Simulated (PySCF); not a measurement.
**C4H7B: energy and gradient calculation**

System: C4H7B, SMILES C#CCBC.
Method: B3LYP/6-31G*, RKS (PySCF 2.14.0).

The geometry comes from this level: GFN2-xTB. Figures and captions count atoms from 1; the log counts them from 0 in places.

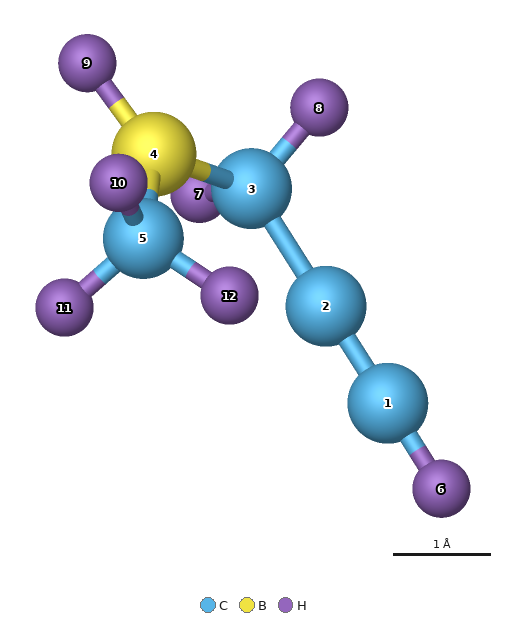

Fig. 1: The structure as given in the input (ball-and-stick view, seen at a tilt; atoms are numbered from 1 in the order of the input). Bond lengths as drawn: B–C 1.57 to 1.58 Å, B–H 1.17 Å, C–C 1.20 to 1.45 Å and C–H 1.05 to 1.10 Å.

The input (input.py):
```python
from pyscf import gto, dft

molecule = gto.M(
    atom='''
C     -0.050900     2.004970     1.420050
C     -0.050270     0.817590     1.269920
C     -0.037160    -0.616230     1.074930
B     -0.000420    -1.123390    -0.422740
C      0.095100    -0.133470    -1.633330
H     -0.062230     3.044910     1.556470
H     -0.904200    -1.044020     1.590920
H      0.837840    -1.024900     1.595050
H     -0.066440    -2.281160    -0.604230
H      0.642140    -0.537470    -2.482750
H     -0.918820     0.057650    -1.990710
H      0.515370     0.835530    -1.373570
''',
    verbose=3,
    basis='6-31g*',
    max_memory=1860,
)

mf = dft.RKS(molecule)
mf.xc = 'b3lyp'
mf.grids.level = 5
mf.conv_tol = 1e-10
mf.kernel()
if not mf.converged:
    mf = mf.newton().run(mf.mo_coeff, mf.mo_occ)

energy = mf.e_tot
print('Final energy', energy)
grad = mf.nuc_grad_method().kernel()
mf.analyze()
```

Run on 1 thread of Arm Neoverse V2, 24 GiB of memory available, shared host.

Command:
```bash
OMP_NUM_THREADS=1 python input.py
```

Output:
```
converged SCF energy = -181.410529665468
Final energy -181.41052966546823
--------------- RKS gradients ---------------
         x                y                z
0 C     0.0003230712    -0.0115583983    -0.0012648714
1 C    -0.0005921098     0.0127842378     0.0018563556
2 C     0.0014299681    -0.0008926962    -0.0001684762
3 B    -0.0010968923    -0.0148483671     0.0023278270
4 C    -0.0056244707     0.0045022953    -0.0039460087
5 H     0.0000781488    -0.0138024071    -0.0018426368
6 H     0.0015655289     0.0062650865    -0.0011585880
7 H    -0.0022107895     0.0063259567    -0.0013094589
8 H     0.0010090607     0.0129281277     0.0009634602
9 H    -0.0015464663     0.0035947315     0.0048118282
10 H     0.0074743923    -0.0005519611     0.0021686014
11 H    -0.0008101965    -0.0047460043    -0.0024380243
----------------------------------------------
**** MO energy ****
MO #1   energy= -10.1812662797325  occ= 2
MO #2   energy= -10.171212707553   occ= 2
MO #3   energy= -10.1561909801212  occ= 2
MO #4   energy= -10.1451324643743  occ= 2
MO #5   energy= -6.74954456756234  occ= 2
MO #6   energy= -0.775147942613997 occ= 2
MO #7   energy= -0.700526556007679 occ= 2
MO #8   energy= -0.685455850900731 occ= 2
MO #9   energy= -0.526276001719315 occ= 2
MO #10  energy= -0.47693475585942  occ= 2
MO #11  energy= -0.446589712959735 occ= 2
MO #12  energy= -0.435832858400262 occ= 2
MO #13  energy= -0.408199315737754 occ= 2
MO #14  energy= -0.393983817392976 occ= 2
MO #15  energy= -0.336085504350175 occ= 2
MO #16  energy= -0.321977872690652 occ= 2
MO #17  energy= -0.257889880308095 occ= 2
MO #18  energy= -0.250797868780496 occ= 2
MO #19  energy= -0.030607279588839 occ= 0
MO #20  energy= 0.0674118076865771 occ= 0
MO #21  energy= 0.0732167771422265 occ= 0
MO #22  energy= 0.115102527086095  occ= 0
MO #23  energy= 0.132310750598684  occ= 0
MO #24  energy= 0.143496997656382  occ= 0
MO #25  energy= 0.16550194077109   occ= 0
MO #26  energy= 0.177405355227685  occ= 0
MO #27  energy= 0.180472186716787  occ= 0
MO #28  energy= 0.215437903103221  occ= 0
MO #29  energy= 0.2316504356052    occ= 0
MO #30  energy= 0.292858015540032  occ= 0
MO #31  energy= 0.346513653891981  occ= 0
MO #32  energy= 0.435807114009598  occ= 0
MO #33  energy= 0.457715995904077  occ= 0
MO #34  energy= 0.4736670647906    occ= 0
MO #35  energy= 0.480778140780615  occ= 0
MO #36  energy= 0.515187508613515  occ= 0
MO #37  energy= 0.547132066147111  occ= 0
MO #38  energy= 0.558347839829072  occ= 0
MO #39  energy= 0.597546036858658  occ= 0
MO #40  energy= 0.636167943388586  occ= 0
MO #41  energy= 0.676637683698852  occ= 0
MO #42  energy= 0.708903194229807  occ= 0
MO #43  energy= 0.72034643196281   occ= 0
MO #44  energy= 0.724142926791064  occ= 0
MO #45  energy= 0.782924170976454  occ= 0
MO #46  energy= 0.791704977712335  occ= 0
MO #47  energy= 0.838726239982828  occ= 0
MO #48  energy= 0.852632738937015  occ= 0
MO #49  energy= 0.872455425118296  occ= 0
MO #50  energy= 0.896319418375479  occ= 0
MO #51  energy= 0.911118061258244  occ= 0
MO #52  energy= 0.915119930810396  occ= 0
MO #53  energy= 0.955322235235628  occ= 0
MO #54  energy= 0.99323019957892   occ= 0
MO #55  energy= 1.05803980609617   occ= 0
MO #56  energy= 1.23337273383621   occ= 0
MO #57  energy= 1.24381969461782   occ= 0
MO #58  energy= 1.28985143807722   occ= 0
MO #59  energy= 1.30139090663348   occ= 0
MO #60  energy= 1.45102291061713   occ= 0
MO #61  energy= 1.53772205497849   occ= 0
MO #62  energy= 1.55456316246765   occ= 0
MO #63  energy= 1.55614234995051   occ= 0
MO #64  energy= 1.57433211264316   occ= 0
MO #65  energy= 1.63888370593916   occ= 0
MO #66  energy= 1.66474087751725   occ= 0
MO #67  energy= 1.6770917790782    occ= 0
MO #68  energy= 1.77455924018186   occ= 0
MO #69  energy= 1.88755467754583   occ= 0
MO #70  energy= 1.90097645422098   occ= 0
MO #71  energy= 1.94386871002128   occ= 0
MO #72  energy= 1.97996815944732   occ= 0
MO #73  energy= 2.04139597984353   occ= 0
MO #74  energy= 2.14229138670253   occ= 0
MO #75  energy= 2.21725110477796   occ= 0
MO #76  energy= 2.28207244281168   occ= 0
MO #77  energy= 2.29695445378754   occ= 0
MO #78  energy= 2.32742271866827   occ= 0
MO #79  energy= 2.41121606330643   occ= 0
MO #80  energy= 2.44508046145348   occ= 0
MO #81  energy= 2.7203228517313    occ= 0
MO #82  energy= 2.73745039797837   occ= 0
MO #83  energy= 2.83702659766531   occ= 0
MO #84  energy= 3.46309807889602   occ= 0
 ** Mulliken atomic charges  **
charge of    0C =     -0.23088
charge of    1C =     -0.02334
charge of    2C =     -0.28462
charge of    3B =      0.15567
charge of    4C =     -0.41025
charge of    5H =      0.15507
charge of    6H =      0.13742
charge of    7H =      0.14112
charge of    8H =      0.00031
charge of    9H =      0.11224
charge of   10H =      0.13110
charge of   11H =      0.11616
Dipole moment(X, Y, Z, Debye): -0.06114, -0.38191, -0.18599
```

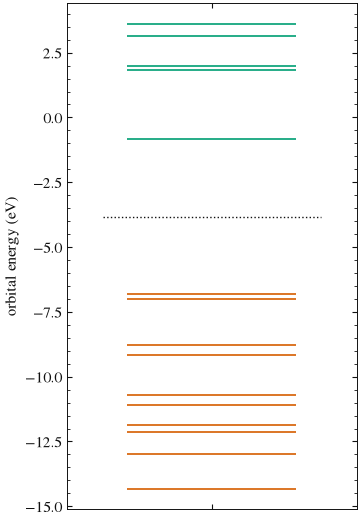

Fig. 2: Orbital energies near the frontier; the dotted line parts filled from empty levels, and levels within 0.02 eV of each other stand side by side. Highest filled −6.82 eV, lowest empty −0.83 eV, 5.99 eV apart.

Key numbers:

- outcome: converged
- total energy: −181.410530 hartree
- basis functions: 84
- largest force: 0.775 eV/Å
- HOMO: −6.82 eV
- LUMO: −0.83 eV
- dipole moment: 0.43 D
- wall time: 30 s
- peak memory: 0.85 GiB
